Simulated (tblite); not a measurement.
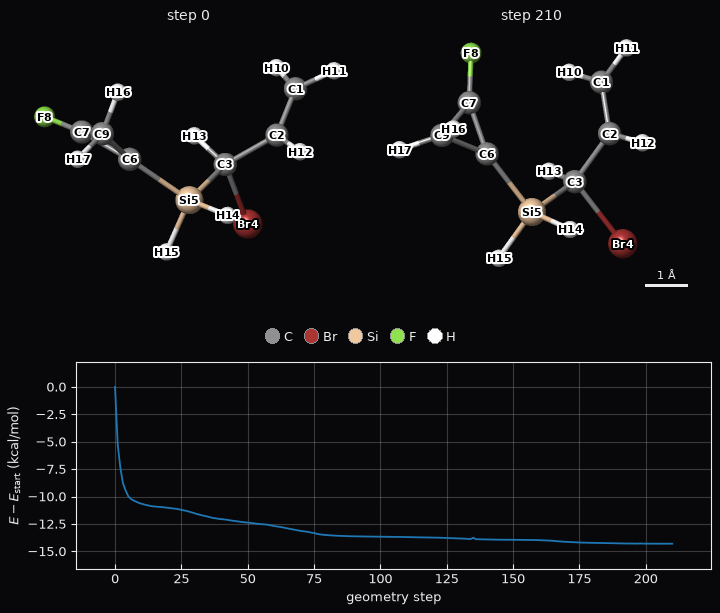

First and last geometry of a relaxation of C6H8BrFSi, with the history of the run. Style: ball-and-stick. Shown at a tilt.

All numbers below come from GFN2-xTB geometry optimisation, gas phase in tblite 0.8.0. 

Read the history and describe the run.

Answer. It converged. The largest move after the best rigid fit is that of F8, 2.58 Å. By element the largest moves are F 2.58 Å, H 1.33 Å, C 1.29 Å, Br 1.06 Å, Si 0.28 Å. Near-neighbour distances that change, for instance: C7–F8 1.368 → 1.315 Å, C3–Si5 1.869 → 1.920 Å, C6–C9 1.493 → 1.543 Å, C3–Br4 1.943 → 1.984 Å. Among the angles between lasting bonds that change: F8–C7–C9 153.2° → 143.2°, Br4–C3–H13 113.4° → 104.8°, C7–C9–H16 112.8° → 119.9°. Among other motions, torsion angles change about Si5–C6 by about 55°, C3–Si5 by about 35°, C2–C3 by about 35°. The energy falls by 14.3 kcal/mol in 210 geometry steps. The run took 3.5 s on 1 thread of Arm Neoverse N1, on a shared host.
